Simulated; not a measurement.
**C2H2S: geometry relaxation**

- system: C2H2S
- method: r2SCAN/def2-TZVP, RKS

The geometry comes from this level: PBE0-D4/def2-TZVP. Figures and captions count atoms from 1; the log counts them from 0 in places.

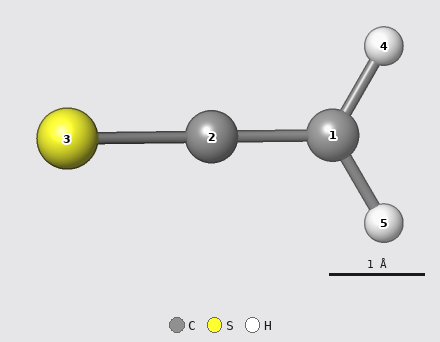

The structure as given in the input (ball-and-stick view, seen at a tilt; atoms are numbered from 1 in the order of the input). Bond lengths as drawn: C–C 1.30 Å, C–H 1.08 Å and C–S 1.55 Å.

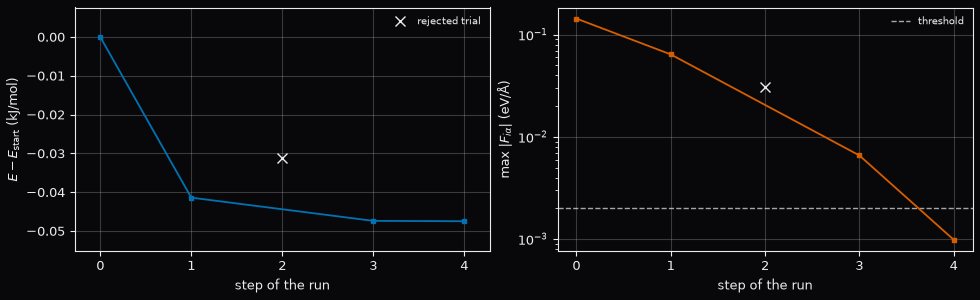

Progress of the relaxation, step by step (the first geometry is step 0 here and step 1 in the log). After 4 geometry steps the energy has fallen by 0.05 kJ/mol. Largest force component: 0.14 eV/Å at the start, 0.00099 eV/Å at the end. The line search rejected the trial step at point 2 (counted from 0) and went back. The largest move after the best rigid fit is that of S3, 0.005 Å. By element the largest moves are S 0.005 Å, H 0.003 Å, C 0.002 Å. (Atoms are counted from 1 in the order of the input.)

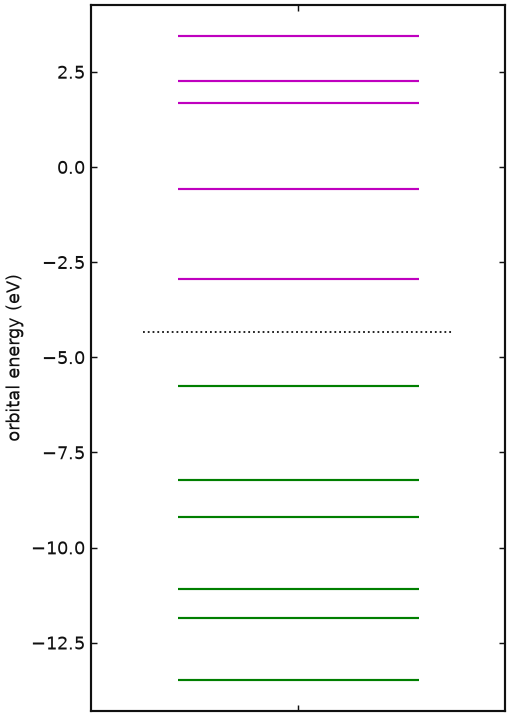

Orbital energies near the frontier; the dotted line parts filled from empty levels, and levels within 0.02 eV of each other stand side by side. Highest filled −5.75 eV, lowest empty −2.95 eV, 2.80 eV apart.

The input that produced these results follows, with the program's output.

**The input**
```yaml
crystal:
  periodic: [false, false, false]
  atoms:
    - symbol: C
      position_ang: [0.548210, -0.249340, 0.104130]
    - symbol: C
      position_ang: [-0.620590, 0.282310, -0.117960]
    - symbol: S
      position_ang: [-2.011740, 0.915010, -0.382210]
    - symbol: H
      position_ang: [1.399960, 0.016540, -0.510810]
    - symbol: H
      position_ang: [0.684170, -0.964520, 0.906870]
basis:
  gaussian:
    orbitals: def2-TZVP
hamiltonian:
  xc: r2scan
relax:
  f_tol: 0.002
output: {orbitals: {seedname: orbitals}}
```

Launched with:
```bash
dft run job.yaml --threads 1 --pin off --max-ram 3480MiB --events-out events.jsonl --progress --plain --runs-dir runs
```

**The program's output**
```
The last accepted step is kept in runs//last_step.txt (removed where the run ends without a failure and the disk answers)
Functional definition: r2SCAN
  name "r2SCAN"
  parameter k0 = 0.174
  parameter k1 = 0.065
  parameter a1 = 4.9479
  exchange = r2scan_x(k0 = k0, k1 = k1, a1 = a1)
  correlation = r2scan_c
709 factors; their error is unknown
mean field evaluation 1: about -12924.9994 eV, gradient 7.7e1 eV
mean field evaluation 2: about -12872.2821 eV, gradient 1.5e2 eV
mean field evaluation 4: about -12939.0626 eV, gradient 1.4e1 eV
mean field evaluation 8: about -12939.6570 eV, gradient 2.3e-1 eV
mean field evaluation 16: about -12939.6419 eV, gradient 1.1e-4 eV
mean field -12939.64187759 eV, -475.5230681972 hartree, gradient 8.2e-6 eV, S^2 0.000000; 0 other end points of the search recorded, 0 dependent functions left out
the calculation of the forces begins
reference -12939.64188610 eV, -475.5230685098 hartree; 15, 15 occupied and 96, 96 virtual orbitals, 709 factors
relax step   1: F+E_penalty+E_count = -12939.64187759 eV  Δ(F+E_penalty+E_count) = +0.000e0 eV  max|allowed force component| = 1.440e-1 eV/Å  Δτ_max = 0.0000 Å  (29 SCF iters, accepted)
these checks for a lower state are left out or cut short: starts, cluster_reference, orbital_swaps, neighbouring_geometries, increment
709 factors; their error is unknown
mean field -12939.64230650 eV, -475.5230839594 hartree, gradient 1.9e-5 eV, S^2 0.000000; 0 other end points of the search recorded, 0 dependent functions left out
the calculation of the forces begins
reference -12939.64231501 eV, -475.5230842720 hartree; 15, 15 occupied and 96, 96 virtual orbitals, 709 factors
relax step   2: F+E_penalty+E_count = -12939.64230650 eV  Δ(F+E_penalty+E_count) = -4.289e-4 eV  max|allowed force component| = 6.422e-2 eV/Å  Δτ_max = 0.0030 Å  (35 SCF iters, accepted)
these checks for a lower state are left out or cut short: starts, cluster_reference, orbital_swaps, neighbouring_geometries, increment
709 factors; their error is unknown
mean field evaluation 32: about -12939.6422 eV, gradient 1.9e-5 eV
mean field -12939.64220199 eV, -475.5230801185 hartree, gradient 1.9e-5 eV, S^2 0.000000; 0 other end points of the search recorded, 0 dependent functions left out
the calculation of the forces begins
reference -12939.64221050 eV, -475.5230804312 hartree; 15, 15 occupied and 96, 96 virtual orbitals, 709 factors
relax step   3: F+E_penalty+E_count = -12939.64220199 eV  Δ(F+E_penalty+E_count) = +1.045e-4 eV  max|allowed force component| = 3.085e-2 eV/Å  Δτ_max = 0.0066 Å  (34 SCF iters, rejected (line search))
these checks for a lower state are left out or cut short: starts, cluster_reference, orbital_swaps, neighbouring_geometries, increment
709 factors; their error is unknown
mean field -12939.64236876 eV, -475.5230862473 hartree, gradient 1.9e-5 eV, S^2 0.000000; 0 other end points of the search recorded, 0 dependent functions left out
the calculation of the forces begins
reference -12939.64237727 eV, -475.5230865600 hartree; 15, 15 occupied and 96, 96 virtual orbitals, 709 factors
relax step   4: F+E_penalty+E_count = -12939.64236876 eV  Δ(F+E_penalty+E_count) = -6.226e-5 eV  max|allowed force component| = 6.587e-3 eV/Å  Δτ_max = 0.0018 Å  (35 SCF iters, accepted)
these checks for a lower state are left out or cut short: starts, cluster_reference, orbital_swaps, neighbouring_geometries, increment
709 factors; their error is unknown
mean field -12939.64236975 eV, -475.5230862837 hartree, gradient 1.9e-5 eV, S^2 0.000000; 0 other end points of the search recorded, 0 dependent functions left out
the calculation of the forces begins
reference -12939.64237826 eV, -475.5230865964 hartree; 15, 15 occupied and 96, 96 virtual orbitals, 709 factors
relax step   5: F+E_penalty+E_count = -12939.64236975 eV  Δ(F+E_penalty+E_count) = -9.906e-7 eV  max|allowed force component| = 9.862e-4 eV/Å  Δτ_max = 0.0002 Å  (35 SCF iters, accepted)
709 factors; their error is unknown
mean field evaluation 64: about -12939.6423 eV, gradient 1.0e-1 eV
mean field -12939.64236975 eV, -475.5230862837 hartree, gradient 1.9e-5 eV, S^2 0.000000; 1 other end points of the search recorded, 0 dependent functions left out
the calculation of the forces begins
reference -12939.64237826 eV, -475.5230865964 hartree; 15, 15 occupied and 96, 96 virtual orbitals, 709 factors
Total energy: -12939.64237826 eV, -475.5230865964 hartree
Atom 0 at     0.548882    -0.249655     0.104309 Å, force    -0.000986     0.000425    -0.000196 eV/Å
Atom 1 at    -0.622125     0.282973    -0.118216 Å, force    -0.000040     0.000026    -0.000005 eV/Å
Atom 2 at    -2.015895     0.916928    -0.383073 Å, force     0.000133    -0.000063     0.000027 eV/Å
Atom 3 at     1.402044     0.014943    -0.509639 Å, force     0.000847     0.000348    -0.000699 eV/Å
Atom 4 at     0.687103    -0.965190     0.906640 Å, force     0.000046    -0.000737     0.000873 eV/Å
Dipole moment:     0.199297    -0.090652     0.037871 e Å
```

**Trajectory as extended XYZ (Å, eV, eV/Å), 5 frames, from step=1 to step=5**
```
5
Properties=species:S:1:pos:R:3:forces:R:3 step=1 energy=-12939.64188
C     0.5482   -0.2493    0.1041    0.1179  -0.0539   0.0229
C    -0.6206    0.2823   -0.1180   -0.0110   0.0049  -0.0021
S    -2.0117    0.9150   -0.3822   -0.1440   0.0656  -0.0275
H     1.4000    0.0165   -0.5108    0.0179  -0.0093   0.0047
H     0.6842   -0.9645    0.9069    0.0193  -0.0074   0.0019
5
Properties=species:S:1:pos:R:3:forces:R:3 step=2 energy=-12939.64231
C     0.5489   -0.2494    0.1044    0.0134  -0.0074   0.0020
C    -0.6218    0.2829   -0.1181    0.0366  -0.0167   0.0070
S    -2.0144    0.9161   -0.3828   -0.0642   0.0295  -0.0122
H     1.4014    0.0155   -0.5103    0.0065  -0.0034   0.0028
H     0.6859   -0.9651    0.9068    0.0078  -0.0019   0.0005
5
Properties=species:S:1:pos:R:3:forces:R:3 step=3 energy=-12939.64220 accepted=F
C     0.5476   -0.2545    0.1003   -0.0027   0.0309   0.0201
C    -0.6226    0.2812   -0.1197    0.0103  -0.0046   0.0021
S    -2.0153    0.9186   -0.3816   -0.0027  -0.0036  -0.0040
H     1.4028    0.0175   -0.5078   -0.0032  -0.0122  -0.0078
H     0.6876   -0.9628    0.9088   -0.0018  -0.0104  -0.0104
5
Properties=species:S:1:pos:R:3:forces:R:3 step=4 energy=-12939.64237
C     0.5487   -0.2496    0.1043    0.0066  -0.0030   0.0012
C    -0.6222    0.2830   -0.1182    0.0019  -0.0009   0.0004
S    -2.0159    0.9169   -0.3831   -0.0033   0.0015  -0.0006
H     1.4022    0.0148   -0.5096   -0.0030   0.0007   0.0002
H     0.6873   -0.9652    0.9066   -0.0023   0.0017  -0.0012
5
Properties=species:S:1:pos:R:3:forces:R:3 step=5 energy=-12939.64237
C     0.5489   -0.2497    0.1043   -0.0010   0.0004  -0.0002
C    -0.6221    0.2830   -0.1182    0.0000   0.0000   0.0000
S    -2.0159    0.9169   -0.3831    0.0001  -0.0001   0.0000
H     1.4020    0.0149   -0.5096    0.0008   0.0003  -0.0007
H     0.6871   -0.9652    0.9066    0.0000  -0.0007   0.0009
```

**Key numbers**

| quantity | value |
| --- | --- |
| outcome | converged |
| total energy | −475.523087 hartree |
| basis functions | 111 |
| largest force | 0.001 eV/Å |
| SCF solution under orbital rotations | stable |
| HOMO | −5.75 eV |
| LUMO | −2.95 eV |
| dipole moment | 1.07 D |
| hardware | 1 thread of Arm Neoverse N1, 24 GiB of memory available, shared host |
| wall time | 36 s |
| peak memory | 0.17 GiB |
